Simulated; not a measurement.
# How the conductance of Ti/MgO/Al changes with thickness, part 4 of 6

Aim: the conductance of Ti/MgO/Al junctions as the barrier thickens. The lower electrode is Ti hcp(0001), the upper one Al fcc(111); the barrier is MgO rock salt(111) (O and Mg faces). In the first transport cell, after relaxation, the nearest pair of electrode and barrier is Ti–O at 1.83 Å, along the normal, at the lower face and Al–Mg at 2.95 Å, at a slant, at the upper one. All share a net of side 2.93 Å, which strains the lower electrode by +0.0 %, the upper one by +2.6 % and the barrier by -2.5 %, against typed lattice constants near PBE's. The first steps treat the bulk electrodes alone.

PBE DFT, plane waves, PAW files (the session's first sound run).

So far, transmission at the Fermi level (a spin, zone mean): step 5 (the open system: T(E)) 0.00105. Also channels of the lower lead: step 5 0.593.

## Step 6: Conductance, atomic planes in the barrier 4, gap between the electrodes 7.86 Å

Level of this step: PBE DFT, plane waves, PAW files; ballistic transmission by layer matching between semi-infinite leads.

System of this step: Ti/MgO/Al. The cell holds 23 atoms: 11 Ti, 2 O, 2 Mg and 8 Al. Its edges and angles: a = 2.930 Å, b = 2.930 Å, c = 61.174 Å, α = 90.0°, β = 90.0°, γ = 120.0°. Regions: left electrode, 11 atoms (11 Ti); barrier, 4 atoms (2 O and 2 Mg); right electrode, 8 atoms (8 Al). Vacuum lies along c.

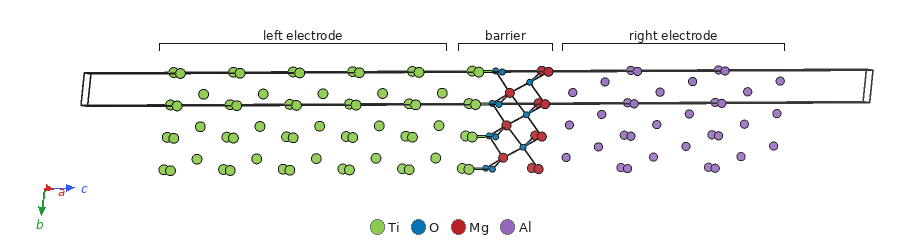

The cell of this step (titanium green, oxygen blue, magnesium red, aluminium purple). Bonds to atoms that aren't drawn are left out. 1×3×1 cells are drawn. Some periodic images of atoms are drawn too.

The conductance needs T(E) within ten thermal energies of the Fermi level, on steps under 1.5 kT, and a finer mesh (36×36), since the current can rest on few wavevectors.

Input file input.yaml:

```yaml
crystal:
  lattice:
    - [2.93, 0.0, 0.0]
    - [-1.465, 2.5374544331, 0.0]
    - [0.0, 0.0, 61.1743432001]
  atoms:
    - { symbol: Ti, position: [0.0, 0.0, 0.1144270561] }
    - { symbol: Ti, position: [0.33333333, 0.66666667, 0.1525712916] }
    - { symbol: Ti, position: [0.0, 0.0, 0.1907155271] }
    - { symbol: Ti, position: [0.33333333, 0.66666667, 0.2288597626] }
    - { symbol: Ti, position: [0.0, 0.0, 0.2670039982] }
    - { symbol: Ti, position: [0.33333333, 0.66666667, 0.3051482337] }
    - { symbol: Ti, position: [0.0, 0.0, 0.3432924692] }
    - { symbol: Ti, position: [0.33333333, 0.66666667, 0.3814367047] }
    - { symbol: Ti, position: [0.0, 0.0, 0.4195809403] }
    - { symbol: Ti, position: [0.33333333, 0.66666667, 0.4577251758] }
    - { symbol: Ti, position: [0.0, 0.0, 0.4960332583] }
    - { symbol: O, position: [0.0, 0.0, 0.5260248151] }
    - { symbol: Mg, position: [0.33333333, 0.66666667, 0.544038459] }
    - { symbol: O, position: [0.66666667, 0.33333333, 0.5652191147] }
    - { symbol: Mg, position: [0.0, 0.0, 0.5850337218] }
    - { symbol: Al, position: [0.33333333, 0.66666667, 0.6245764544] }
    - { symbol: Al, position: [0.66666667, 0.33333333, 0.6615739326] }
    - { symbol: Al, position: [0.0, 0.0, 0.6989071011] }
    - { symbol: Al, position: [0.33333333, 0.66666667, 0.7362402697] }
    - { symbol: Al, position: [0.66666667, 0.33333333, 0.7735734382] }
    - { symbol: Al, position: [0.0, 0.0, 0.8109066068] }
    - { symbol: Al, position: [0.33333333, 0.66666667, 0.8482397754] }
    - { symbol: Al, position: [0.66666667, 0.33333333, 0.8855729439] }
kpoints:
  mp_grid: { grid: [12, 12, 1] }
scf:
  occupations: { method: fermi_dirac, width: 0.1 }
  max_iter: 150
hamiltonian:
  xc: pbe
output:
  transmission:
    kmesh: [36, 36]
    e_range: [-0.26, 0.27]
    de: 0.0375
    leads: [[4, 6], [19, 20]]
```

Run with:

```
$ dft run input.yaml --threads 4 --pin off --max-ram 12288MiB --backend cpu --events-out ev --progress --plain --runs-dir out
```

Numbers of over 12 decimals in the logs are rounded to 6 here.

The program printed:

```text
[...]
Crystal: 23 atoms, lattice volume = 454.815 Å³
Basis set: ecut = 420 eV, 8773 PW (Γ)
Bands: 117, of which v1, the nominal top of the filled ones, is band 94 counted from 1 (93 counted from 0)
Symmetry: 6 space group operations
[...]
k-points: 19 of 144 (time reversal used)
[...]
SCF iter   1: F=—  HF=-36782.930070 eV  |F-HF|=—  |Δ(HF+E_count)|=         —  Δρ=1.90e-2  dr2=2.79e2  ethr=1.77e-3  ⟨swp⟩=10.5  Hψ=9851  notcnv=0
[...]
SCF iter   9: F=-36782.337025 eV  HF=-36782.337025 eV  |F-HF|=1.96e-8  |Δ(HF+E_count)|=   1.71e-8  Δρ=1.46e-6  dr2=3.33e-8  ethr=5.32e-11  ⟨swp⟩=18.9  Hψ=7483  notcnv=0
the search or the solves at the SCF's close seem to have found levels that the self-consistency loop had missed (the run counts 2). By its estimate they hold 7.44e-11 electrons. The energies and the density leave them out; if the run goes on with those levels, later outputs use occupations computed again with them
SCF 1 converged in 9 iterations: F = -36782.337025 eV  dr2 = 3.33e-8
[...]
transmission: 537 of 5334 steps passed
transmission: 1067 of 5334 steps passed
[...]
transmission: 5334 of 5334 steps passed
SCF converged after 9 iterations
Free energy (F): -36782.337025 eV
[...]
Internal energy: -36781.751037 eV  (E = F + TS)
E sigma→0 (E₀):  -36782.044031 eV
Entropy (-TS):   -0.585989 eV (-25.478 meV/atom)
Fermi energy:    8.058834 eV
[...]
--- Band table (eV; the first three rows and the last of 19) ---
  k-point 0: bands = [... 90 lower, 8.6302, 8.6572, 8.7208, 8.7246, 8.7246, 8.7348, 8.7348, 8.7814, ... 19 higher]
  k-point 1: bands = [... 90 lower, 8.4874, 8.5333, 8.5449, 8.5789, 8.6252, 8.6986, 8.7296, 8.7472, ... 19 higher]
  k-point 2: bands = [... 90 lower, 8.1190, 8.1598, 8.2648, 8.3509, 8.4302, 8.5568, 8.6441, 8.7437, ... 19 higher]
  k-point 18: bands = [... 90 lower, 6.8974, 6.9252, 6.9684, 6.9770, 7.3777, 7.4716, 7.6038, 7.6073, ... 19 higher]
--- Transmission ---
  basis      : 61 plane waves across, 42 finite elements along
  points     : 127, standing for a mesh of 36 x 36
  filling    : by the input's occupations and mesh, since the crystals that have channels conduct as metals do. If one of these is a semiconductor, that mesh has misplaced its level
[...]
filled         : 35.5 meV under the level at which it is neutral
    channels       : 6.666667e-1 a spin
    conductance    : 6.8109e14 S/m² at 300 K; may be off by some 0.0 % by where its bands' edges are placed, 5.0 % from the k-mesh, 4.2 % from the distance to neutral
    slowest decay  : 0.0250 /Å at (0.2222, 0.2222)
[...]
filled         : 25.1 meV over the level at which it is neutral
    channels       : 1.352623e0 a spin
[...]
slowest decay  : 0.0389 /Å at (0.3056, 0.3056)
  junction   : crystal 0 to crystal 1, 19.14 to 45.48 Å
    transmission   : 9.728352e-3 a spin
    conductance    : 9.9214e12 S/m² at 300 K (8.8221e12 on every other point, 9.9335e12 on every other energy)
    error estimate : 0.1 % from the energy spacing and 0.5 % from band edges of the leads and from resonances (wavevectors taken as independent; lower de), 9.6 % from the k-mesh, 15.2 % from the steps of its leads' Hamiltonians or their offsets (lay more layers), 3.7 % from the distance to neutral
    resistance     : 9.9703e-2 Ω µm² beyond half of each lead's own
```

Run time: 1.9 min. Hardware: 4 threads of Intel Xeon Platinum 8488C (Sapphire Rapids), shared host; peak memory 1.8 GiB; 6.6 min of CPU time.

Numbers from this step:

- free energy: -36782.3370 eV
- Fermi energy: 8.059 eV
- transmission at the Fermi level (a spin, zone mean): 0.009728
- channels of the lower lead: 0.6667
- channels of the upper lead: 1.353
- ballistic conductance of the lower lead: 6.81e14 S/m²
- ballistic conductance of the upper lead: 1.41e15 S/m²
- junction conductance: 9.92e12 S/m²
- error estimates by source, in the log's order: 0.1, 0.5, 9.6, 15.2, 3.7 %
- resistance-area product beyond the leads: 0.09970 Ω um²

One spin. Transmission, zone mean against energy, zero at the Fermi level:

| energy (eV) | transmission, zone mean |
| --- | --- |
| -0.260 | 0.00797 |
| -0.223 | 0.00776 |
| -0.185 | 0.00804 |
| -0.147 | 0.00873 |
| -0.110 | 0.00852 |
| -0.072 | 0.00886 |
| -0.035 | 0.00919 |
| 0.003 | 0.00973 |
| 0.040 | 0.00938 |
| 0.077 | 0.0100 |
| 0.115 | 0.0108 |
| 0.152 | 0.0114 |
| 0.190 | 0.0118 |
| 0.228 | 0.0170 |
| 0.265 | 0.0134 |

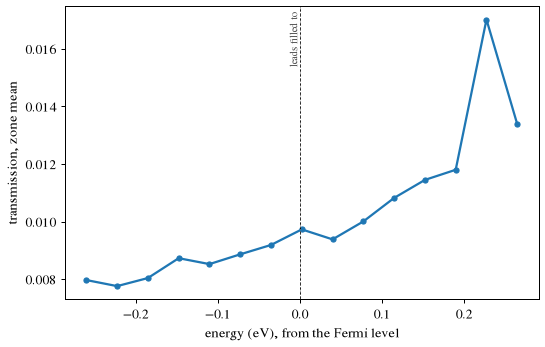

Transmission, zone mean against energy.

One spin. Table of open channels, zone mean by energy, zero at the Fermi level:

```csv
energy (eV),lower lead,upper lead
-0.260,0.486,1.28
-0.223,0.514,1.29
-0.185,0.573,1.28
-0.147,0.605,1.30
-0.110,0.573,1.31
-0.072,0.596,1.31
-0.035,0.637,1.33
0.003,0.667,1.35
0.040,0.681,1.36
0.077,0.699,1.38
0.115,0.755,1.42
0.152,0.843,1.41
0.190,0.940,1.40
0.228,0.991,1.42
0.265,1.05,1.45
```

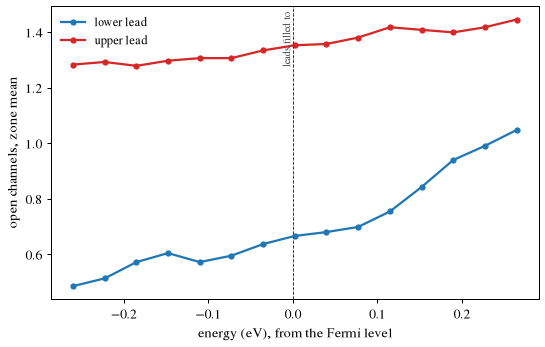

Open channels, zone mean, plotted against energy.

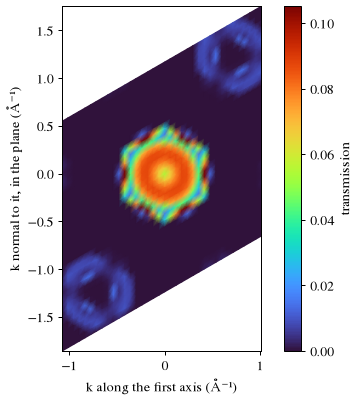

Transmission over k1 and k2. At 0.0025 eV from the Fermi level.

G = 9.9e12 S/m² (1/G = 0.101 Ω µm²). The largest error estimate is 15 %, from the leads' potential steps. In the worse lead the potential repeats within 14 meV, which the program lets pass, though it still puts 15 % of error on the junction's conductance through them. By hand, Landauer's formula with T at one energy: G = (e²/h) ΣT / A = 3.874e-5 S × 0.0195 / 7.435 Å² = 1.0e13 S/m², with T summed over both spins. The printed value averages T over the Fermi window and is 0.98 times this.

## Step 7: Conductance on a fine mesh, 25 atoms

System of this step: Ti/MgO/Al. The cell holds 25 atoms: 11 Ti, 3 O, 3 Mg and 8 Al. Its edges and angles: a = 2.930 Å, b = 2.930 Å, c = 63.651 Å, α = 90.0°, β = 90.0°, γ = 120.0°. Regions: left electrode, 11 atoms (11 Ti); barrier, 6 atoms (3 O and 3 Mg); right electrode, 8 atoms (8 Al). Vacuum lies along c.

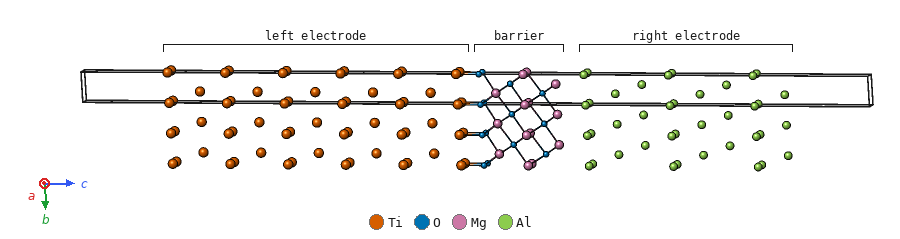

The cell of this step (titanium orange, oxygen blue, magnesium pink, aluminium green). 1×3×1 cells are drawn. Some periodic images of atoms are drawn too.

Barrier layers are added or taken out in the middle, and the relaxed faces stay.

Input file input.yaml:

```yaml
crystal:
  lattice:
    - [2.93, 0.0, 0.0]
    - [-1.465, 2.5374544331, 0.0]
    - [0.0, 0.0, 63.6505917987]
  atoms:
    - { symbol: Ti, position: [0.0, 0.0, 0.1099754111] }
    - { symbol: Ti, position: [0.33333333, 0.66666667, 0.1466356917] }
    - { symbol: Ti, position: [0.0, 0.0, 0.1832959723] }
    - { symbol: Ti, position: [0.33333333, 0.66666667, 0.2199562529] }
    - { symbol: Ti, position: [0.0, 0.0, 0.2566165335] }
    - { symbol: Ti, position: [0.33333333, 0.66666667, 0.293276814] }
    - { symbol: Ti, position: [0.0, 0.0, 0.3299370946] }
    - { symbol: Ti, position: [0.33333333, 0.66666667, 0.3665973752] }
    - { symbol: Ti, position: [0.0, 0.0, 0.4032576558] }
    - { symbol: Ti, position: [0.33333333, 0.66666667, 0.4399179364] }
    - { symbol: Ti, position: [0.0, 0.0, 0.4767356897] }
    - { symbol: O, position: [0.0, 0.0, 0.5055604616] }
    - { symbol: Mg, position: [0.33333333, 0.66666667, 0.5228733067] }
    - { symbol: O, position: [0.66666667, 0.33333333, 0.5432299548] }
    - { symbol: Mg, position: [0.0, 0.0, 0.5618760916] }
    - { symbol: O, position: [0.33333333, 0.66666667, 0.5821337345] }
    - { symbol: Mg, position: [0.66666667, 0.33333333, 0.6011774784] }
    - { symbol: Al, position: [0.0, 0.0, 0.6391818493] }
    - { symbol: Al, position: [0.33333333, 0.66666667, 0.6747399857] }
    - { symbol: Al, position: [0.66666667, 0.33333333, 0.7106207529] }
    - { symbol: Al, position: [0.0, 0.0, 0.7465015201] }
    - { symbol: Al, position: [0.33333333, 0.66666667, 0.7823822873] }
    - { symbol: Al, position: [0.66666667, 0.33333333, 0.8182630545] }
    - { symbol: Al, position: [0.0, 0.0, 0.8541438217] }
    - { symbol: Al, position: [0.33333333, 0.66666667, 0.8900245889] }
kpoints:
  mp_grid: { grid: [12, 12, 1] }
scf:
  occupations: { method: fermi_dirac, width: 0.1 }
  max_iter: 150
hamiltonian:
  xc: pbe
output:
  transmission:
    kmesh: [36, 36]
    e_range: [-0.26, 0.27]
    de: 0.0375
    leads: [[4, 6], [21, 22]]
```

The program printed:

```text
[...]
Crystal: 25 atoms, lattice volume = 473.226 Å³
Basis set: ecut = 420 eV, 9153 PW (Γ)
Bands: 127, of which v1, the nominal top of the filled ones, is band 102 counted from 1 (101 counted from 0)
Symmetry: 6 space group operations
[...]
k-points: 19 of 144 (time reversal used)
[...]
SCF iter   1: F=—  HF=-39277.301781 eV  |F-HF|=—  |Δ(HF+E_count)|=         —  Δρ=2.34e-2  dr2=4.67e2  ethr=1.77e-3  ⟨swp⟩=9.2  Hψ=11124  notcnv=0
[...]
SCF iter  10: F=-39276.426657 eV  HF=-39276.426657 eV  |F-HF|=7.46e-9  |Δ(HF+E_count)|=   2.79e-8  Δρ=7.63e-7  dr2=1.17e-8  ethr=4.90e-11  ⟨swp⟩=9.5  Hψ=6135  notcnv=0
SCF 1 converged in 10 iterations: F = -39276.426657 eV  dr2 = 1.17e-8
[...]
transmission: 585 of 5842 steps passed
transmission: 1175 of 5842 steps passed
[...]
transmission: 5842 of 5842 steps passed
SCF converged after 10 iterations
Free energy (F): -39276.426657 eV
[...]
Internal energy: -39275.841585 eV  (E = F + TS)
E sigma→0 (E₀):  -39276.134121 eV
Entropy (-TS):   -0.585072 eV (-23.403 meV/atom)
Fermi energy:    8.192946 eV
[...]
--- Band table (eV; the first three rows and the last of 19) ---
  k-point 0: bands = [... 98 lower, 8.7660, 8.7922, 8.8556, 8.8588, 8.8588, 8.8689, 8.8689, 8.9156, ... 21 higher]
  k-point 1: bands = [... 98 lower, 8.6228, 8.6674, 8.6791, 8.7132, 8.7597, 8.8330, 8.8643, 8.8829, ... 21 higher]
  k-point 2: bands = [... 98 lower, 8.2528, 8.2942, 8.3990, 8.4871, 8.5645, 8.6913, 8.7787, 8.8783, ... 21 higher]
  k-point 18: bands = [... 98 lower, 7.0315, 7.0576, 7.1025, 7.1111, 7.5118, 7.6049, 7.7298, 7.7415, ... 21 higher]
--- Transmission ---
  basis      : 61 plane waves across, 46 finite elements along
  points     : 127, standing for a mesh of 36 x 36
[...]
filled         : 35.4 meV under the level at which it is neutral
    channels       : 6.666667e-1 a spin
[...]
slowest decay  : 0.0248 /Å at (0.2222, 0.2222)
[...]
filled         : 25.9 meV over the level at which it is neutral
    channels       : 1.352623e0 a spin
[...]
slowest decay  : 0.0386 /Å at (0.3056, 0.3056)
  junction   : crystal 0 to crystal 1, 19.14 to 47.96 Å
    transmission   : 1.236354e-3 a spin
[...]
resistance     : 8.0834e-1 Ω µm² beyond half of each lead's own
```

Run time: 2.1 min. Hardware: 4 threads; peak memory 2 GiB.

Numbers from this step:

```yaml
free_energy: -39276.4267 eV
fermi_energy: 8.193 eV
transmission_at_the_fermi_level_a_spin_zone_mean: 0.001236
junction_conductance: 1.24e12 S/m²
error_estimates_by_source_in_the_log_s_order: 1, 1.8, 5.9, 11.9, 4.5 %
resistance_area_product_beyond_the_leads: 0.8083 Ω um²
```

One spin. The transmission, zone mean by energy, zero at the Fermi level:

| energy (eV) | transmission, zone mean |
| --- | --- |
| -0.260 | 7.0e-4 |
| -0.223 | 7.2e-4 |
| -0.185 | 7.8e-4 |
| -0.147 | 8.9e-4 |
| -0.110 | 9.3e-4 |
| -0.072 | 0.00103 |
| -0.035 | 0.00112 |
| 0.003 | 0.00124 |
| 0.040 | 0.00125 |
| 0.077 | 0.00124 |
| 0.115 | 0.00127 |
| 0.152 | 0.00131 |
| 0.190 | 0.00127 |
| 0.228 | 0.00175 |
| 0.265 | 0.00122 |

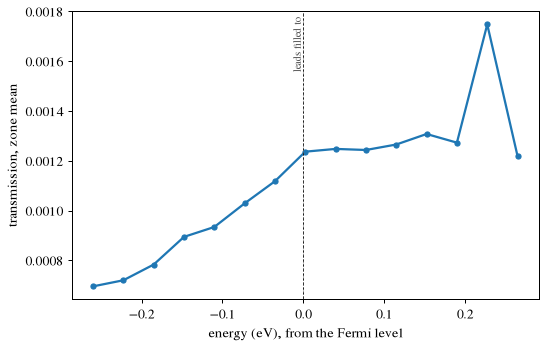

Transmission, zone mean against energy.

One spin. Table of open channels, zone mean by energy, zero at the Fermi level:

```csv
energy (eV),lower lead,upper lead
-0.260,0.486,1.28
-0.223,0.514,1.29
-0.185,0.573,1.28
-0.147,0.605,1.30
-0.110,0.573,1.31
-0.072,0.596,1.31
-0.035,0.637,1.34
0.003,0.667,1.35
0.040,0.681,1.36
0.077,0.699,1.38
0.115,0.755,1.42
0.152,0.843,1.41
0.190,0.940,1.40
0.228,0.991,1.42
0.265,1.05,1.44
```

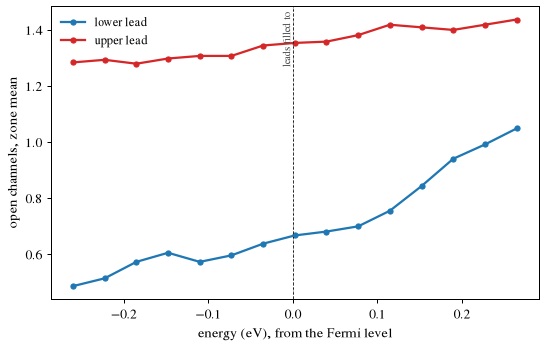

Open channels, zone mean against energy.

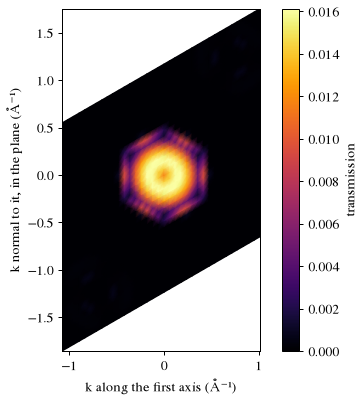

Transmission over k1 and k2. At 0.0025 eV from the Fermi level.

G = 1.2e12 S/m² (1/G = 0.809 Ω µm²), 0.12 times the step before of this kind. The largest error estimate is 12 %, from the leads' potential steps. In the worse lead the potential repeats within 14 meV, which the program lets pass, though it still puts 12 % of error on the junction's conductance through them.

## Step 8: Conductance on a fine mesh, atomic planes in the barrier 8, gap between the electrodes 12.82 Å

System of this step: Ti/MgO/Al. The cell holds 27 atoms: 11 Ti, 4 O, 4 Mg and 8 Al. Its edges and angles: a = 2.930 Å, b = 2.930 Å, c = 66.127 Å, α = 90.0°, β = 90.0°, γ = 120.0°. Regions: left electrode, 11 atoms (11 Ti); barrier, 8 atoms (4 O and 4 Mg); right electrode, 8 atoms (8 Al). Vacuum lies along c.

Barrier layers are added or taken out in the middle, and the relaxed faces stay.

Input file input.yaml:

```yaml
crystal:
  lattice:
    - [2.93, 0.0, 0.0]
    - [-1.465, 2.5374544331, 0.0]
    - [0.0, 0.0, 66.1268403973]
  atoms:
    - { symbol: Ti, position: [0.0, 0.0, 0.1058571672] }
    - { symbol: Ti, position: [0.33333333, 0.66666667, 0.141144632] }
    - { symbol: Ti, position: [0.0, 0.0, 0.1764320969] }
    - { symbol: Ti, position: [0.33333333, 0.66666667, 0.2117195617] }
    - { symbol: Ti, position: [0.0, 0.0, 0.2470070265] }
    - { symbol: Ti, position: [0.33333333, 0.66666667, 0.2822944914] }
    - { symbol: Ti, position: [0.0, 0.0, 0.3175819562] }
    - { symbol: Ti, position: [0.33333333, 0.66666667, 0.352869421] }
    - { symbol: Ti, position: [0.0, 0.0, 0.3881568858] }
    - { symbol: Ti, position: [0.33333333, 0.66666667, 0.4234443507] }
    - { symbol: Ti, position: [0.0, 0.0, 0.4588833914] }
    - { symbol: O, position: [0.0, 0.0, 0.4866287635] }
    - { symbol: Mg, position: [0.33333333, 0.66666667, 0.5032932952] }
    - { symbol: O, position: [0.66666667, 0.33333333, 0.5228876489] }
    - { symbol: Mg, position: [0.0, 0.0, 0.5408355447] }
    - { symbol: O, position: [0.33333333, 0.66666667, 0.5603346006] }
    - { symbol: Mg, position: [0.66666667, 0.33333333, 0.5782824964] }
    - { symbol: O, position: [0.0, 0.0, 0.5977815523] }
    - { symbol: Mg, position: [0.33333333, 0.66666667, 0.6161121661] }
    - { symbol: Al, position: [0.66666667, 0.33333333, 0.6526933892] }
    - { symbol: Al, position: [0.0, 0.0, 0.6869199818] }
    - { symbol: Al, position: [0.33333333, 0.66666667, 0.7214571236] }
    - { symbol: Al, position: [0.66666667, 0.33333333, 0.7559942655] }
    - { symbol: Al, position: [0.0, 0.0, 0.7905314073] }
    - { symbol: Al, position: [0.33333333, 0.66666667, 0.8250685491] }
    - { symbol: Al, position: [0.66666667, 0.33333333, 0.859605691] }
    - { symbol: Al, position: [0.0, 0.0, 0.8941428328] }
kpoints:
  mp_grid: { grid: [12, 12, 1] }
scf:
  occupations: { method: fermi_dirac, width: 0.1 }
  max_iter: 150
hamiltonian:
  xc: pbe
output:
  transmission:
    kmesh: [36, 36]
    e_range: [-0.26, 0.27]
    de: 0.0375
    leads: [[4, 6], [23, 24]]
```

The program printed:

```text
[...]
Crystal: 27 atoms, lattice volume = 491.636 Å³
Basis set: ecut = 420 eV, 9509 PW (Γ)
Bands: 137, of which v1, the nominal top of the filled ones, is band 110 counted from 1 (109 counted from 0)
Symmetry: 6 space group operations
[...]
k-points: 19 of 144 (time reversal used)
[...]
channels       : 6.481481e-1 a spin
[...]
slowest decay  : 0.0104 /Å at (0.1389, 0.0833)
[...]
filled         : 26.2 meV over the level at which it is neutral
    channels       : 1.352623e0 a spin
[...]
slowest decay  : 0.0385 /Å at (0.3056, 0.3056)
  junction   : crystal 0 to crystal 1, 18.20 to 50.44 Å
    transmission   : 1.746040e-4 a spin
[...]
resistance     : 5.7897e0 Ω µm² beyond half of each lead's own
[key lines of the parts left out:]
SCF converged after 10 iterations
Free energy (F): -41770.521527 eV
Fermi energy:    8.316432 eV
```

Elapsed: 2.4 min, on 4 threads; peak memory 2.2 GiB; 8.3 min of CPU time.

One spin. Table of transmission, zone mean by energy, zero at the Fermi level:

```csv
energy (eV),"transmission, zone mean"
-0.260,6.5e-5
-0.223,7.1e-5
-0.185,8.3e-5
-0.147,1.0e-4
-0.110,1.1e-4
-0.072,1.3e-4
-0.035,1.5e-4
0.003,1.7e-4
0.040,1.8e-4
0.077,1.9e-4
0.115,2.0e-4
0.152,2.0e-4
0.190,2.0e-4
0.228,2.4e-4
0.265,2.0e-4
```

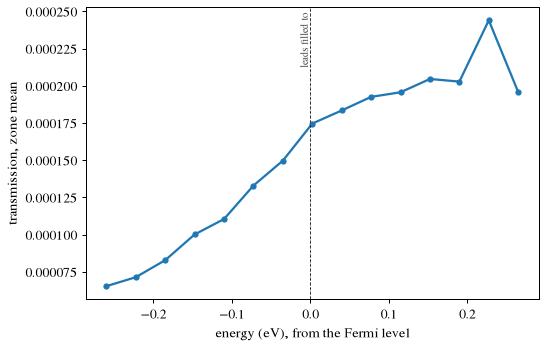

Transmission, zone mean, plotted against energy.

G = 1.7e11 S/m² (1/G = 5.79 Ω µm²), 0.14 times the step before of this kind. The largest error estimate is 40 %, from the leads' potential steps. In the worse lead the potential repeats within 53 meV, which the program flags as too much for a lead, so G carries that doubt.

[end of part 4 of 6]

[Logs are printed without paths, hosts, clocks, repeated set-up lines and the standing remarks that a program may print on its own settings, such as how far it seeks lower states.]

[Hosts, paths, dates, database ids (printed as entryN), source tags and the programs' standing remarks are cut or masked in the printed files.]
